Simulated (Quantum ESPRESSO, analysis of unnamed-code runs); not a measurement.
# SiC (P6_3mc):V_Si-V_C (Si site 2) axial, the line between charges +1/0 (Quantum ESPRESSO), part 2 of 2

How strongly does a change of charge (+1/0) at V_Si-V_C (Si site 2) axial couple to the lattice of SiC (P6_3mc)? Model: a cell of 96 host atoms with 1 Si and 1 C taken out.

Quantum ESPRESSO 7.5; Quantum ESPRESSO plane-wave DFT, PBE, GBRV 1.5 PBE potentials; two charge states of a defect supercell and the line between their minima.

So far: Starting point; Relaxation at charge +1.

## Step 3: Relaxation at charge 0

Level of this step: Quantum ESPRESSO plane-wave DFT, PBE, GBRV 1.5 PBE potentials; relaxation of all atoms of a defect supercell at fixed charge in a uniform background (Quantum ESPRESSO).

The state with one electron more starts from the ideal cell with other random displacements.

Contents of pw.in:

```
&CONTROL
  calculation = 'relax'
  prefix = 'pwscf'
  outdir = './tmp'
  pseudo_dir = './pseudo'
  tprnfor = .true.
  disk_io = 'low'
  nstep = 90
  forc_conv_thr = 0.00047
  etot_conv_thr = 0.0001
/
&SYSTEM
  ibrav = 0
  nat = 94
  ntyp = 2
  ecutwfc = 45
  ecutrho = 360
  nbnd = 197
  occupations = 'smearing'
  smearing = 'fd'
  degauss = 0.00073499
  nspin = 2
  starting_magnetization(1) = 0.125
  starting_magnetization(2) = 0.125
  tot_magnetization = 2
  nosym = .true.
/
&ELECTRONS
  conv_thr = 9d-08
  electron_maxstep = 100
  mixing_beta = 0.3
/
&IONS
  ion_dynamics = 'bfgs'
/
ATOMIC_SPECIES
Si    28.0850 si_pbe_v1.uspp.F.UPF
C     12.0110 c_pbe_v1.2.uspp.F.UPF
CELL_PARAMETERS angstrom
   9.2789680292    5.3572145587    0.0000000000
  -9.2789680292    5.3572145587    0.0000000000
   0.0000000000    0.0000000000   10.1255594707
ATOMIC_POSITIONS crystal
Si    -0.0004672666   -0.0000318512    0.5016116190
Si     0.1669292003    0.3330552459    0.5021165923
[... 56 atom lines left out ...]
Si     0.6661726130    0.3312898677    0.9997909445
[... 5 atom lines left out ...]
C      0.6656565529    0.3316236050    0.6855042767
[... 15 atom lines left out ...]
Si     0.4984919876    0.4985867991    1.0007470940
[... 1 atom line left out ...]
Si     0.8314183828    0.6659273659    0.9994977071
[... 3 atom lines left out ...]
C      0.5002853375    0.5001374103    0.6870658412
[... 1 atom line left out ...]
C      0.8323416939    0.6661110138    0.6874357609
[... 4 atom lines left out ...]
C      0.8340154868    0.8344349176    0.9385806160
K_POINTS gamma
```

Command:

```
OMP_NUM_THREADS=1 mpirun -n 4 pw.x -in pw.in > pw.out
```

Log:

```text
[shortened: banners, details of potentials and solvers, and blank lines are left out]
[banner, memory and clock lines left out]
     gamma-point specific algorithms are used
     one sub-group per band group will be used
     bravais-lattice index     =            0
     lattice parameter (alat)  =      20.2473  a.u.
     unit-cell volume          =    6793.3555 (a.u.)^3
     number of atoms/cell      =           94
     number of atomic types    =            2
     number of electrons       =       376.00 (up: 189.00, down: 187.00)
     number of Kohn-Sham states=          197
     kinetic-energy cutoff     =      45.0000  Ry
     charge density cutoff     =     360.0000  Ry
     scf convergence threshold =      9.0E-08
     mixing beta               =       0.3000
     number of iterations used =            8  plain     mixing
     energy convergence thresh.=      1.0E-04
     force convergence thresh. =      4.7E-04
     Exchange-correlation= SLA  PW   PBE  PBE
                           (   1   4   3   4   0   0   0)
     nstep                     =           90
     crystal axes: (cart. coord. in units of alat)
               a(1) = (   0.866025   0.500000   0.000000 )
               a(2) = (  -0.866025   0.500000   0.000000 )
               a(3) = (   0.000000   0.000000   0.945040 )
     PseudoPot. # 1 for Si read from file:
     si_pbe_v1.uspp.F.UPF
     Pseudo is Ultrasoft + core correction, Zval =  4.0
[...]
PseudoPot. # 2 for C  read from file:
     c_pbe_v1.2.uspp.F.UPF
     Pseudo is Ultrasoft + core correction, Zval =  4.0
     atomic species   valence    mass     pseudopotential
[...]
number of bfgs steps    =  10
     energy             old  =    -991.9405740989 Ry
     energy             new  =    -991.9405911009 Ry
     CASE: energy            _new < energy            _old
     new trust radius        =       0.0018785500 bohr
[...]
ATOMIC_POSITIONS (crystal)
Si              -0.0008557305       -0.0006223525        0.5003645268
[...]
Self-consistent Calculation
     iteration #  1     ecut=    45.00 Ry     beta= 0.30
     total energy              =    -991.94060025 Ry
     estimated scf accuracy    <       0.00000584 Ry
     total magnetization       =     2.00 Bohr mag/cell
[...]
iteration #  7     ecut=    45.00 Ry     beta= 0.30
[...]
k = 0.0000 0.0000 0.0000 ( 17331 PWs)   bands (ev):
    -6.2783  -5.1182  -5.0928  -4.9465  -4.9461  -4.9302  -4.9245  -4.9239
[...]
k = 0.0000 0.0000 0.0000 ( 17331 PWs)   bands (ev):
    -6.2648  -5.0984  -5.0809  -4.9367  -4.9364  -4.9213  -4.9017  -4.9010
[...]
the spin up/dw Fermi energies are    10.6902    9.5523 ev
!    total energy              =    -991.94060059 Ry
     estimated scf accuracy    <          5.3E-10 Ry
[...]
total magnetization       =     2.00 Bohr mag/cell
     absolute magnetization    =     2.19 Bohr mag/cell
     convergence has been achieved in   7 iterations
     Forces acting on atoms (cartesian axes, Ry/au):
     atom    1 type  1   force =     0.00016131    0.00003487   -0.00005952
[...]
Total force =     0.001876     Total SCF correction =     0.000023
[...]
bfgs converged in  12 scf cycles and  11 bfgs steps
[...]
End of BFGS Geometry Optimization
     Final energy             =    -991.9406005883 Ry
[...]
ATOMIC_POSITIONS (crystal)
Si              -0.0008557305       -0.0006223525        0.5003645268
```

Step by step:

| step | energy less that of the first step (eV) |
| --- | --- |
| 0 | 0.0000 |
| 1 | -0.8372 |
| 2 | -1.0107 |
| 3 | -1.0539 |
| 4 | -1.0857 |
| 5 | -1.1031 |
| 6 | -1.1079 |
| 7 | -1.1115 |
| 8 | -1.1126 |
| 9 | -1.1131 |
| 10 | -1.1134 |
| 11 | -1.1135 |

The atoms that moved most (Å):

| atom | dx | dy | dz | length |
| --- | --- | --- | --- | --- |
| C89 | 0.001 | 0.129 | -0.050 | 0.138 |
| C87 | -0.109 | -0.064 | -0.046 | 0.134 |
| C65 | 0.098 | -0.049 | -0.032 | 0.114 |
| C46 | -0.005 | -0.058 | 0.007 | 0.059 |
| Si55 | -0.044 | 0.031 | -0.023 | 0.058 |
| C45 | 0.004 | 0.017 | -0.052 | 0.054 |
| C94 | 0.003 | -0.044 | -0.010 | 0.045 |
| C70 | -0.043 | 0.006 | 0.011 | 0.045 |

Levels next to the filling edge at the end (bands from 1, the run's own zero):

| spin | band | energy (eV) | filled by count |
| --- | --- | --- | --- |
| up | 185 | 8.834 | yes |
| up | 186 | 8.835 | yes |
| up | 187 | 8.945 | yes |
| up | 188 | 9.524 | yes |
| up | 189 | 9.525 | yes |
| up | 190 | 11.091 | no |
| up | 191 | 11.094 | no |
| up | 192 | 11.319 | no |
| up | 193 | 11.442 | no |
| up | 194 | 11.443 | no |
| down | 183 | 8.409 | yes |
| down | 184 | 8.893 | yes |
| down | 185 | 8.894 | yes |
| down | 186 | 8.959 | yes |
| down | 187 | 9.259 | yes |
| down | 188 | 10.459 | no |
| down | 189 | 10.460 | no |
| down | 190 | 11.120 | no |
| down | 191 | 11.123 | no |
| down | 192 | 11.325 | no |

First to last step the energy falls by 1.113 eV; the largest move, 0.14 Å, is that of C89.

## Step 4: Single points along the line

The straight line between the two minima reduces the change of structure to one coordinate; points past both ends test how harmonic the wells are.

R(λ) = R₀ + λ (R₁ − R₀), centre of mass held: λ = 0 is the minimum of charge 0, λ = 1 that of charge +1. One of the runs, charge +1 at λ = 0:

Contents of pw.in:

```
&CONTROL
  calculation = 'scf'
  prefix = 'pwscf'
  outdir = './tmp'
  pseudo_dir = './pseudo'
  tprnfor = .true.
  disk_io = 'low'
/
&SYSTEM
  ibrav = 0
  nat = 94
  ntyp = 2
  ecutwfc = 45
  ecutrho = 360
  nbnd = 196
  occupations = 'smearing'
  smearing = 'fd'
  degauss = 0.00073499
  nspin = 2
  starting_magnetization(1) = 0.125
  starting_magnetization(2) = 0.125
  tot_magnetization = 1
  tot_charge = 1
  nosym = .true.
/
&ELECTRONS
  conv_thr = 9d-08
  electron_maxstep = 100
  mixing_beta = 0.3
  startingpot = 'file'
  startingwfc = 'file'
/
ATOMIC_SPECIES
Si    28.0850 si_pbe_v1.uspp.F.UPF
C     12.0110 c_pbe_v1.2.uspp.F.UPF
CELL_PARAMETERS angstrom
   9.2789680292    5.3572145587    0.0000000000
  -9.2789680292    5.3572145587    0.0000000000
   0.0000000000    0.0000000000   10.1255594707
ATOMIC_POSITIONS crystal
Si    -0.0008557305   -0.0006223525    0.5003645268
Si     0.1670849712    0.3335043089    0.5003453473
[... 56 atom lines left out ...]
Si     0.6663066685    0.3333915127    1.0028113836
[... 5 atom lines left out ...]
C      0.6663606010    0.3217776953    0.6823747413
[... 15 atom lines left out ...]
Si     0.4995581202    0.5001376325    1.0028971643
[... 1 atom line left out ...]
Si     0.8333333164    0.6671492670    1.0029250895
[... 3 atom lines left out ...]
C      0.4884339251    0.5000212799    0.6825456034
[... 1 atom line left out ...]
C      0.8444699180    0.6780909045    0.6825105904
[... 4 atom lines left out ...]
C      0.8300788896    0.8301747560    0.9376187148
K_POINTS gamma
```

Log:

```text
[shortened: banners, details of potentials and solvers, and blank lines are left out]
[banner, memory and clock lines left out]
     gamma-point specific algorithms are used
     one sub-group per band group will be used
     bravais-lattice index     =            0
     lattice parameter (alat)  =      20.2473  a.u.
     unit-cell volume          =    6793.3555 (a.u.)^3
     number of atoms/cell      =           94
     number of atomic types    =            2
     number of electrons       =       375.00 (up: 188.00, down: 187.00)
     number of Kohn-Sham states=          196
     kinetic-energy cutoff     =      45.0000  Ry
     charge density cutoff     =     360.0000  Ry
     scf convergence threshold =      9.0E-08
     mixing beta               =       0.3000
     number of iterations used =            8  plain     mixing
     Exchange-correlation= SLA  PW   PBE  PBE
                           (   1   4   3   4   0   0   0)
     crystal axes: (cart. coord. in units of alat)
[...]
total energy              =    -991.68078694 Ry
     estimated scf accuracy    <       2.81878115 Ry
     total magnetization       =     1.00 Bohr mag/cell
[...]
iteration # 15     ecut=    45.00 Ry     beta= 0.30
[...]
k = 0.0000 0.0000 0.0000 ( 17331 PWs)   bands (ev):
    -6.2417  -5.1112  -5.0525  -4.9333  -4.9265  -4.8887  -4.8836  -4.8797
[...]
k = 0.0000 0.0000 0.0000 ( 17331 PWs)   bands (ev):
    -6.2329  -5.1002  -5.0495  -4.9340  -4.8896  -4.8822  -4.8818  -4.8706
[...]
the spin up/dw Fermi energies are     9.4480    9.4480 ev
!    total energy              =    -992.64416600 Ry
     estimated scf accuracy    <       0.00000008 Ry
[...]
total magnetization       =     1.00 Bohr mag/cell
     absolute magnetization    =     2.41 Bohr mag/cell
     convergence has been achieved in  15 iterations
     Forces acting on atoms (cartesian axes, Ry/au):
     atom    1 type  1   force =    -0.00261600    0.00225574   -0.00438898
[...]
Total force =     0.098261     Total SCF correction =     0.000434
```

Energies over each state's relaxed minimum (eV):

| λ | Q (amu½ Å) | charge +1 | charge 0 |
| --- | --- | --- | --- |
| -0.4 | -0.228 | 0.2178 | 0.0185 |
| 0 | 0.000 | 0.1118 | 0.0000 |
| 0.5 | 0.284 | 0.0281 | 0.0294 |
| 1 | 0.569 | 0.0000 | 0.1173 |
| 1.4 | 0.797 | 0.0183 | 0.2297 |

## Step 5: Configuration-coordinate diagram

Each curve is fitted by a parabola E = ½ Ω² Q² through its minimum; S = relaxation energy / ħΩ.

ΔQ = 0.569 amu½ Å, ΔR = 0.126 Å, modal mass 20.2 amu.

| state | ħΩ (meV) | relaxation energy (eV) | S | largest miss (meV) |
| --- | --- | --- | --- | --- |
| charge +1 | 53.6 | 0.112 | 2.08 | 0.5 |
| charge 0 | 55.0 | 0.117 | 2.13 | 0.2 |

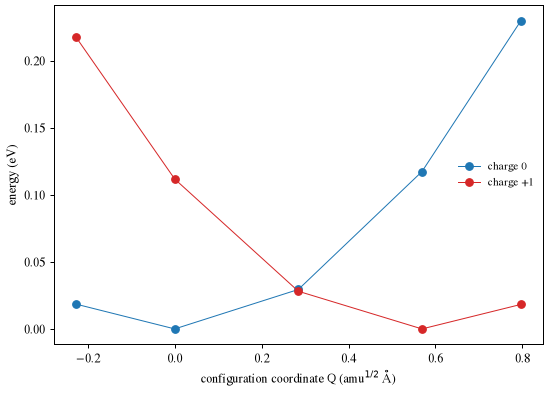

The computed points of both states, each from its own minimum.

## Step 6: Results

```yaml
delta_q: 0.57 amu½ Å
relaxation_energy_of_charge_plus_1: 0.11 eV
relaxation_energy_of_charge_0: 0.12 eV
huang_rhys_factor_of_charge_0: 2.1
```

What this shows: The change of charge moves the atoms by ΔQ = 0.57 amu½ Å, and the cell's lattice takes up 0.11 eV (charge +1) and 0.12 eV (charge 0). From the minimum of charge 0 to that of charge +1 the largest moves are 0.04 to 0.05 Å, by 3 C atoms, 2.5 Å from the defect's centre. These are differences at fixed charge from uncorrected cell energies; ions beyond the cell can't answer, so in an ionic host they are too small. A state holds opposite spins on neighbouring atoms (absolute moment well over the net one), so it is no pure spin state, and other spins weren't tried. No level is placed here, since that needs the host's edges and a correction. Limits: one start from small random displacements, which can miss a deeper distorted minimum; one cell of 94 atoms at the zone centre, images 10.1 Å apart; that one point can miss the host's band edges, so a level near an edge may be bound by the sampling alone; PBE makes the gap too small and tends to spread out bound carriers.

[Logs are printed without paths, hosts, clocks, repeated set-up lines and the standing remarks that a program may print on its own settings, such as how far it seeks lower states.]

[Hosts, paths, dates, database ids (printed as entryN), source tags and the programs' standing remarks are cut or masked in the printed files.]
